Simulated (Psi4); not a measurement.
# B3LYP/6-31G(d) (spherical functions) run of C4H8O (2-butanone)

What is the energy change on altering one bond length of C4H8O (2-butanone) at B3LYP/6-31G* (spherical functions)? 

The results are computed with Psi4 1.11.

## Step 1: The molecule

The species is C4H8O (13 atoms), meant as a singlet with charge 0. As SMILES, `CCC(C)=O`. Geometry: relaxed at PBE0-D4/def2-TZVP. This is one conformer, not always the lowest.

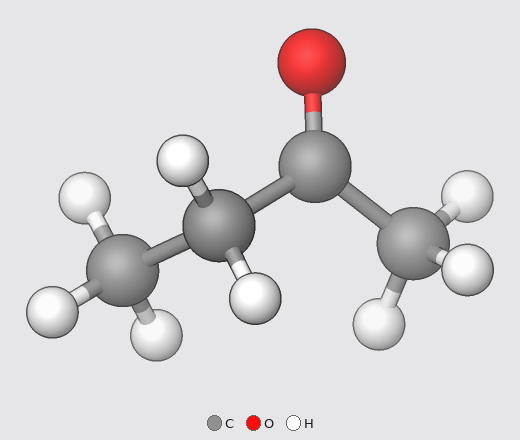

The structure, seen from a chosen angle (carbon grey, oxygen red, hydrogen white).

## Step 2: A single-point energy at B3LYP/6-31G(d) (spherical functions)

File input.in:

```
memory 1600 MB

molecule {
  0 1
  C     -1.145600     1.128600    -0.438000
  C      0.104000     0.866600     0.400200
  C      0.917600    -0.253800    -0.206600
  C      0.580900    -1.652300     0.236700
  O      1.778900    -0.032900    -1.021800
  H     -1.729800     1.946300    -0.012200
  H     -0.871200     1.401500    -1.458700
  H     -1.791800     0.248500    -0.484700
  H     -0.181700     0.612400     1.425300
  H      0.731300     1.759600     0.423400
  H     -0.499800    -1.816400     0.230900
  H      0.914800    -1.787200     1.270500
  H      1.077500    -2.382200    -0.399800
  symmetry c1
  no_reorient
  no_com
}

set {
  basis                6-31G*
  reference            rks
  puream               true
  e_convergence        1e-09
  d_convergence        1e-08
  scf_type             pk
  dft_radial_points    99
  dft_spherical_points 590
}

e, wfn = energy("b3lyp", return_wfn=True)
oeprop(wfn, "MULLIKEN_CHARGES", "QUADRUPOLE", "MAYER_INDICES")
print_variables()
```

Command:

```sh
$ psi4 input.in input.out -n 1
```

input.out:

```text
Psi4 1.11 release

   => Loading Basis Set <=

    Name: 6-31G*
    Role: ORBITAL
    Keyword: BASIS

         ---------------------------------------------------------
                                   SCF
                              RKS Reference
                        1 Threads,   1525 MiB Core
         ---------------------------------------------------------

  ==> Geometry <==

    Molecular point group: c1
    Full point group: C1

    Geometry (in Angstrom), charge = 0, multiplicity = 1:

       Center              X                  Y                   Z               Mass
    ------------   -----------------  -----------------  -----------------  -----------------
         C           -1.145600000000     1.128600000000    -0.438000000000    12.000000000000
         C            0.104000000000     0.866600000000     0.400200000000    12.000000000000
         C            0.917600000000    -0.253800000000    -0.206600000000    12.000000000000
         C            0.580900000000    -1.652300000000     0.236700000000    12.000000000000
         O            1.778900000000    -0.032900000000    -1.021800000000    15.994914619570
         H           -1.729800000000     1.946300000000    -0.012200000000     1.007825032230
         H           -0.871200000000     1.401500000000    -1.458700000000     1.007825032230
         H           -1.791800000000     0.248500000000    -0.484700000000     1.007825032230
         H           -0.181700000000     0.612400000000     1.425300000000     1.007825032230
         H            0.731300000000     1.759600000000     0.423400000000     1.007825032230
         H           -0.499800000000    -1.816400000000     0.230900000000     1.007825032230
         H            0.914800000000    -1.787200000000     1.270500000000     1.007825032230
         H            1.077500000000    -2.382200000000    -0.399800000000     1.007825032230

  Running in c1 symmetry.

  Rotational constants: A =      0.22465  B =      0.12079  C =      0.09239 [cm^-1]
  Rotational constants: A =   6734.81651  B =   3621.31197  C =   2769.74524 [MHz]
  Nuclear repulsion =  176.998044709955309

  Charge       = 0
  Multiplicity = 1
  Electrons    = 40
  Nalpha       = 20
  Nbeta        = 20

  ==> Algorithm <==

  SCF Algorithm Type is PK.
  DIIS enabled.
  MOM disabled.
  Fractional occupation disabled.
  Guess Type is SAD.
  Energy threshold   = 1.00e-09
  Density threshold  = 1.00e-08
  Integral threshold = 1.00e-12

  ==> Primary Basis <==

  Basis Set: 6-31G*
    Blend: 6-31G*
    Number of shells: 46
    Number of basis functions: 86
    Number of Cartesian functions: 91
    Spherical Harmonics?: true
    Max angular momentum: 2

  ==> DFT Potential <==

   => LibXC <=

    Version 7.1.2

   => Composite Functional: B3LYP <=

    B3LYP Hyb-GGA Exchange-Correlation Functional

    Deriv               =              1
    GGA                 =           TRUE
    Meta                =          FALSE

    Exchange Hybrid     =           TRUE
    MP2 Hybrid          =          FALSE

   => Exchange Functionals <=

    0.0800   Slater exchange
    0.7200         Becke 88

   => Exact (HF) Exchange <=

    0.2000               HF

   => Correlation Functionals <=

    0.1900   Vosko, Wilk & Nusair (VWN5_RPA)
    0.8100   Lee, Yang & Parr

   => LibXC Density Thresholds  <==

    XC_HYB_GGA_XC_B3LYP:  1.00E-15

   => Molecular Quadrature <=

    Radial Scheme          =       TREUTLER
    Pruning Scheme         =           NONE
    Nuclear Scheme         =       TREUTLER

    Blocking Scheme        =         OCTREE
    BS radius alpha        =              1
    Pruning alpha          =              1
    Radial Points          =             99
    Spherical Points       =            590
    Total Points           =         707257
    Total Blocks           =           4965
    Max Points             =            256
    Max Functions          =             85
    Weights Tolerance      =       1.00E-15

  ==> Integral Setup <==

  Using in-core PK algorithm.
   Calculation information:
      Number of atoms:                  13
      Number of AO shells:              46
      Number of primitives:            107
      Number of atomic orbitals:        91
      Number of basis functions:        86

      Integral cutoff                 1.00e-12
      Number of threads:                 1

  Performing in-core PK
  Using 13998822 doubles for integral storage.
  We computed 554558 shell quartets total.
  Whereas there are 584821 unique shell quartets.

  ==> DiskJK: Disk-Based J/K Matrices <==

    J tasked:                  Yes
    K tasked:                  Yes
    wK tasked:                  No
    Memory [MiB]:              417
    Schwarz Cutoff:          1E-12

  Cached 33.3% of DFT collocation blocks in 0.487 [GiB].

  Minimum eigenvalue in the overlap matrix is 5.0108193152E-03.
  Reciprocal condition number of the overlap matrix is 9.4792449351E-04.
    Using symmetric orthogonalization.

  ==> Pre-Iterations <==

  SCF Guess: Superposition of Atomic Densities via on-the-fly atomic UHF (no occupation information).

   -------------------------
    Irrep   Nso     Nmo
   -------------------------
     A         86      86
   -------------------------
    Total      86      86
   -------------------------

  ==> Iterations <==

                        Total Energy        Delta E     RMS |[F,P]|

   @RKS iter SAD:  -231.74059509194726   -2.31741e+02   0.00000e+00
   @RKS iter   1:  -232.08255135798274   -3.41956e-01   1.01563e-02 ADIIS/DIIS
   @RKS iter   2:  -231.92882632013934    1.53725e-01   1.22703e-02 ADIIS/DIIS
   @RKS iter   3:  -232.44081808015773   -5.11992e-01   2.69580e-03 ADIIS/DIIS
   @RKS iter   4:  -232.46186690283358   -2.10488e-02   6.57774e-04 ADIIS/DIIS
   @RKS iter   5:  -232.46313343956189   -1.26654e-03   1.26986e-04 ADIIS/DIIS
   @RKS iter   6:  -232.46318918474208   -5.57452e-05   3.50736e-05 DIIS
   @RKS iter   7:  -232.46319355795919   -4.37322e-06   6.20436e-06 DIIS
   @RKS iter   8:  -232.46319368289312   -1.24934e-07   1.73699e-06 DIIS
   @RKS iter   9:  -232.46319369252288   -9.62976e-09   4.57258e-07 DIIS
   @RKS iter  10:  -232.46319369327446   -7.51584e-10   9.02428e-08 DIIS
   @RKS iter  11:  -232.46319369330462   -3.01554e-11   2.27417e-08 DIIS
   @RKS iter  12:  -232.46319369330647   -1.84741e-12   7.69793e-09 DIIS
  Energy and wave function converged.

  ==> Post-Iterations <==

   Electrons on quadrature grid:
      Ntotal   =   39.9999991034 ; deviation = -8.966e-07

    Orbital Energies [Eh]
    ---------------------

    Doubly Occupied:

       1A    -19.128079     2A    -10.265062     3A    -10.183145
       4A    -10.180312     5A    -10.178962     6A     -1.038059
       7A     -0.791380     8A     -0.735170     9A     -0.645030
      10A     -0.527093    11A     -0.471340    12A     -0.463163
      13A     -0.445139    14A     -0.413819    15A     -0.406107
      16A     -0.386591    17A     -0.369927    18A     -0.353002
      19A     -0.340117    20A     -0.238930

    Virtual:

      21A     -0.007352    22A      0.084091    23A      0.126964
      24A      0.138027    25A      0.152092    26A      0.159074
      27A      0.170563    28A      0.178622    29A      0.198899
      30A      0.215677    31A      0.240029    32A      0.305829
      33A      0.337648    34A      0.505296    35A      0.527158
      36A      0.531739    37A      0.555102    38A      0.582254
      39A      0.614852    40A      0.645184    41A      0.665860
      42A      0.706181    43A      0.731029    44A      0.749956
      45A      0.799309    46A      0.835810    47A      0.865317
      48A      0.881675    49A      0.885163    50A      0.907401
      51A      0.927007    52A      0.943438    53A      0.960600
      54A      0.990603    55A      1.037113    56A      1.045503
      57A      1.100153    58A      1.226240    59A      1.267336
      60A      1.399389    61A      1.433525    62A      1.556762
      63A      1.656147    64A      1.693044    65A      1.761455
      66A      1.793632    67A      1.809403    68A      1.864278
      69A      1.900881    70A      1.923642    71A      1.976658
      72A      2.000333    73A      2.082777    74A      2.134454
      75A      2.164813    76A      2.247137    77A      2.283658
      78A      2.311880    79A      2.368824    80A      2.407477
      81A      2.500657    82A      2.622509    83A      2.669279
      84A      2.732300    85A      2.988929    86A      3.005660

    Final Occupation by Irrep:
              A
    DOCC [    20 ]
    NA   [    20 ]
    NB   [    20 ]

  @RKS Final Energy:  -232.46319369330647

   => Energetics <=

    Nuclear Repulsion Energy =            176.9980447099553089
    One-Electron Energy =                -664.4181226536419445
    Two-Electron Energy =                 281.9255740942534771
    DFT Exchange-Correlation Energy =     -26.9686898438733422
    Empirical Dispersion Energy =           0.0000000000000000
    VV10 Nonlocal Energy =                  0.0000000000000000
    Total Energy =                       -232.4631936933064935

Computation Completed

Properties will be evaluated at   0.000000,   0.000000,   0.000000 [a0]

Properties computed using the SCF density matrix

 Multipole Moments:

 ------------------------------------------------------------------------------------
     Multipole            Electronic (a.u.)      Nuclear  (a.u.)        Total (a.u.)
 ------------------------------------------------------------------------------------

 L = 1.  Multiply by 2.5417464519 to convert [e a0] to [Debye]
 Dipole X            :        -28.4428891           27.6313864           -0.8115027
 Dipole Y            :         -0.6256224            0.4798015           -0.1458209
 Dipole Z            :         14.3501880          -13.6549720            0.6952160
 Magnitude           :                                                    1.0784830

 ------------------------------------------------------------------------------------

	total time  =         37 seconds =       0.62 minutes

Properties will be evaluated at   0.000000,   0.000000,   0.000000 [a0]
OEProp: No title given, name of density matrix used for the following properties is 'SCF density'

 Multipole Moments:

 ------------------------------------------------------------------------------------
     Multipole            Electronic (a.u.)      Nuclear  (a.u.)        Total (a.u.)
 ------------------------------------------------------------------------------------

 L = 1.  Multiply by 2.5417464519 to convert [e a0] to [Debye]
 Dipole X            :        -28.4428891           27.6313864           -0.8115027
 Dipole Y            :         -0.6256224            0.4798015           -0.1458209
 Dipole Z            :         14.3501880          -13.6549720            0.6952160
 Magnitude           :                                                    1.0784830

 L = 2.  Multiply by 1.3450342976 to convert [e a0^2] to [Debye ang]
 Quadrupole XX       :       -205.5311568          178.9425086          -26.5886482
 Quadrupole XY       :         78.0552789          -78.5369701           -0.4816911
 Quadrupole XZ       :         34.0223400          -31.3054270            2.7169130
 Quadrupole YY       :       -201.8817619          179.9018631          -21.9798988
 Quadrupole YZ       :         17.6071338          -17.6998486           -0.0927147
 Quadrupole ZZ       :        -86.6361467           62.3431150          -24.2930317
 Traceless XX        :        -40.8481350           38.5466797           -2.3014553
 Traceless YY        :        -37.1987402           39.5060342            2.3072941
 Traceless ZZ        :         78.0468751          -78.0527139           -0.0058388

 ------------------------------------------------------------------------------------
  Mulliken Charges: (a.u.)
   Center  Symbol    Alpha    Beta     Spin     Total
       1     C     3.22759  3.22759  0.00000 -0.45519
       2     C     3.16340  3.16340  0.00000 -0.32680
       3     C     2.78910  2.78910  0.00000  0.42181
       4     C     3.26809  3.26809  0.00000 -0.53618
       5     O     4.19867  4.19867  0.00000 -0.39734
       6     H     0.42132  0.42132  0.00000  0.15736
       7     H     0.41536  0.41536  0.00000  0.16927
       8     H     0.42593  0.42593  0.00000  0.14813
       9     H     0.43039  0.43039  0.00000  0.13922
      10     H     0.41730  0.41730  0.00000  0.16541
      11     H     0.41829  0.41829  0.00000  0.16341
      12     H     0.41400  0.41400  0.00000  0.17200
      13     H     0.41056  0.41056  0.00000  0.17889

   Total alpha = 20.00000, Total beta = 20.00000, Total charge =  0.00000

  Mayer Bond Indices:

  Irrep: 1 Size: 13 x 13

                 1                   2                   3                   4                   5

    1     0.00000000000000     1.00522340729347     0.00824531913823     0.00138488332911     0.01575417344581
    2     1.00522340729347     0.00000000000000     0.95508090767048    -0.01440774147740     0.00640433924110
    3     0.00824531913823     0.95508090767048     0.00000000000000     0.97711139310880     1.98936634321255
    4     0.00138488332911    -0.01440774147740     0.97711139310880     0.00000000000000     0.00452378758203
    5     0.01575417344581     0.00640433924110     1.98936634321255     0.00452378758203     0.00000000000000
    6     0.94862993598166    -0.00768912638315     0.00585828139986     0.00077030473923     0.00447850079745
    7     0.94639569258884    -0.00950000814984     0.00029503454099     0.00025579797157     0.00614413180651
    8     0.94936001227181    -0.00877865455724     0.00015561958012     0.00216401224734     0.00019240070065
    9    -0.01016158145113     0.93179507040839    -0.00424016237697     0.00248027431948     0.01428999154952
   10    -0.00856714719463     0.93162264193605    -0.00497266888120     0.00729703418596     0.01058594151865
   11     0.00116986597390     0.00116785148019    -0.00264408553185     0.93224782632322     0.01776271147287
   12     0.00051412967182     0.00021901267327     0.00174410588489     0.92811382458082     0.01889593330815
   13     0.00053461624866     0.00833365300476    -0.00659384313934     0.94165876194558     0.01182365338719

                 6                   7                   8                   9                  10

    1     0.94862993598166     0.94639569258884     0.94936001227181    -0.01016158145113    -0.00856714719463
    2    -0.00768912638315    -0.00950000814984    -0.00877865455724     0.93179507040839     0.93162264193605
    3     0.00585828139986     0.00029503454099     0.00015561958012    -0.00424016237697    -0.00497266888120
    4     0.00077030473923     0.00025579797157     0.00216401224734     0.00248027431948     0.00729703418596
    5     0.00447850079745     0.00614413180651     0.00019240070065     0.01428999154952     0.01058594151865
    6     0.00000000000000    -0.01085328176493    -0.01136731651338     0.00022858702178     0.00024713925705
    7    -0.01085328176493     0.00000000000000    -0.01108641856534     0.00857571445140    -0.00010186629944
    8    -0.01136731651338    -0.01108641856534     0.00000000000000    -0.00013810567983     0.00876922210419
    9     0.00022858702178     0.00857571445140    -0.00013810567983     0.00000000000000    -0.01229354389729
   10     0.00024713925705    -0.00010186629944     0.00876922210419    -0.01229354389729     0.00000000000000
   11     0.00016004758614     0.00004846927897     0.00386592748491    -0.00012564975936     0.00037759457438
   12     0.00013843670038     0.00002648248183     0.00010558190285     0.00096974104926     0.00014561042407
   13     0.00010466128432     0.00000774948223     0.00023476705418     0.00042590131161     0.00169195706919

                11                  12                  13

    1     0.00116986597390     0.00051412967182     0.00053461624866
    2     0.00116785148019     0.00021901267327     0.00833365300476
    3    -0.00264408553185     0.00174410588489    -0.00659384313934
    4     0.93224782632322     0.92811382458082     0.94165876194558
    5     0.01776271147287     0.01889593330815     0.01182365338719
    6     0.00016004758614     0.00013843670038     0.00010466128432
    7     0.00004846927897     0.00002648248183     0.00000774948223
    8     0.00386592748491     0.00010558190285     0.00023476705418
    9    -0.00012564975936     0.00096974104926     0.00042590131161
   10     0.00037759457438     0.00014561042407     0.00169195706919
   11     0.00000000000000    -0.01149728560801    -0.00980258073504
   12    -0.01149728560801     0.00000000000000    -0.00989576508436
   13    -0.00980258073504    -0.00989576508436     0.00000000000000

  Atomic Valences:

 #  #
 Irrep: 1
      1:    3.858483307297542
      2:    3.799471353140079
      3:    3.919406244606569
      4:    3.783600158855739
      5:    2.100221908022466
      6:    0.930706170106416
      7:    0.930207497822782
      8:    0.933477048030264
      9:    0.931806236946863
     10:    0.934801914796950
     11:    0.932730692540325
     12:    0.929479807984984
     13:    0.938523531828984

  Variable Map:
  ----------------------------------------------------------------------------
  "CURRENT ENERGY"              =>    -232.463193693306
  "CURRENT REFERENCE ENERGY"    =>    -232.463193693306
  "DD SOLVATION ENERGY"         =>       0.000000000000
  "DFT FUNCTIONAL TOTAL ENERGY" =>    -232.463193693306
  "DFT TOTAL ENERGY"            =>    -232.463193693306
  "DFT VV10 ENERGY"             =>       0.000000000000
  "DFT XC ENERGY"               =>     -26.968689843873
  "GRID ELECTRONS ALPHA"        =>      19.999999551718
  "GRID ELECTRONS BETA"         =>      19.999999551718
  "GRID ELECTRONS TOTAL"        =>      39.999999103435
  "NUCLEAR REPULSION ENERGY"    =>     176.998044709955
  "ONE-ELECTRON ENERGY"         =>    -664.418122653642
  "PCM POLARIZATION ENERGY"     =>       0.000000000000
  "PE ENERGY"                   =>       0.000000000000
  "SCF ITERATION ENERGY"        =>    -232.463193693306
  "SCF ITERATIONS"              =>      12.000000000000
  "SCF TOTAL ENERGY"            =>    -232.463193693306
  "TWO-ELECTRON ENERGY"         =>     281.925574094253
  "XC GRID RADIAL POINTS"       =>      99.000000000000
  "XC GRID SPHERICAL POINTS"    =>     590.000000000000
  "XC GRID TOTAL POINTS"        =>  707257.000000000000

  Array Variable Map:
  ----------------------------------------------------------------------------
  "CURRENT DIPOLE"              =>      -0.811502690699 ... 0.695215994133 1 by 3
  "DIPOLE"                      =>      -0.811502690699 ... 0.695215994133 1 by 3
  "QUADRUPOLE"                  =>     -26.588648192962 ... -24.293031705339 1 by 6
  "SCF DIPOLE"                  =>      -0.811502690699 ... 0.695215994133 1 by 3
  "SCF TOTAL ENERGIES"          =>    -231.740595091947 ... -232.463193693306 1 by 13

    Psi4 run time: 0:00:36.90
```

Wall time 38 s (1 thread of Intel Xeon Platinum 8259CL at 2.50GHz (Skylake/Cascade Lake), shared host); peak memory 0.87 GiB.

[end of part 1 of 2]
